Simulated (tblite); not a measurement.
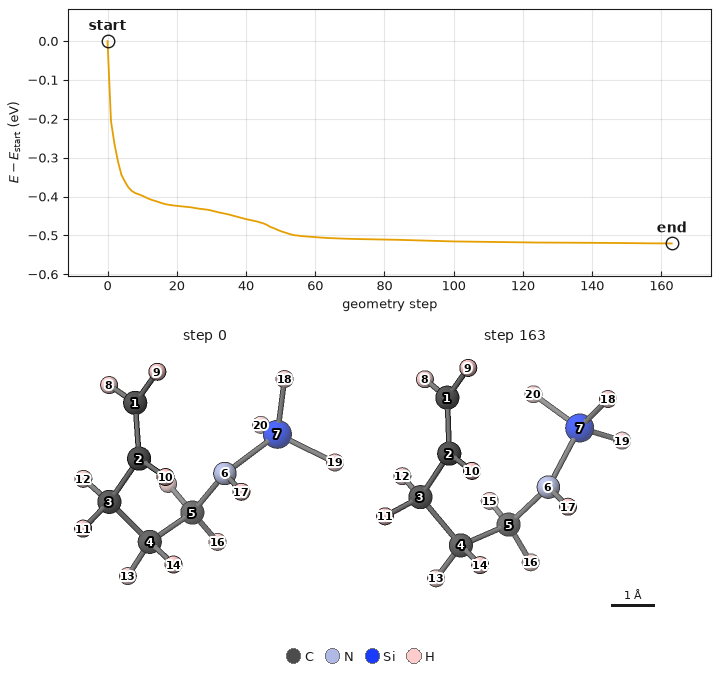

First and last geometry of a relaxation of C5H13NSi, with the history of the run. A ball-and-stick model, seen at a tilt.

Theory: GFN2-xTB geometry optimisation, gas phase in tblite. 

What do the curves and the structures tell?

Answer. It converged. The largest move after the best rigid fit is that of H20, 1.47 Å. Largest moves by element: H 1.47 Å, N 0.45 Å, C 0.33 Å, Si 0.28 Å. Among the contacts that change: N6–Si7 1.787 → 1.712 Å, C4–H14 1.137 → 1.093 Å, N6–H17 1.045 → 1.008 Å, C3–C4 1.497 → 1.531 Å. Among the angles between lasting bonds that change: C5–N6–Si7 113.3° → 125.0°, N6–Si7–H20 112.9° → 106.7°, Si7–N6–H17 112.9° → 119.1°. Among other motions, groups turn about N6–Si7 by about 35°. The energy falls by 0.521 eV in 163 geometry steps. The run took 1.9 s on 1 thread of Arm Neoverse N1 (shared host).

```csv
step,"E − E(0), eV"
0,0.0000
1,-0.2059
2,-0.2641
3,-0.3089
4,-0.3436
5,-0.3610
6,-0.3760
7,-0.3855
8,-0.3909
9,-0.3940
10,-0.3977
18,-0.4216
26,-0.4306
34,-0.4439
42,-0.4616
50,-0.4888
58,-0.5029
66,-0.5074
74,-0.5096
82,-0.5108
91,-0.5130
99,-0.5152
107,-0.5162
115,-0.5172
123,-0.5181
131,-0.5185
139,-0.5187
147,-0.5193
155,-0.5201
163,-0.5206
```
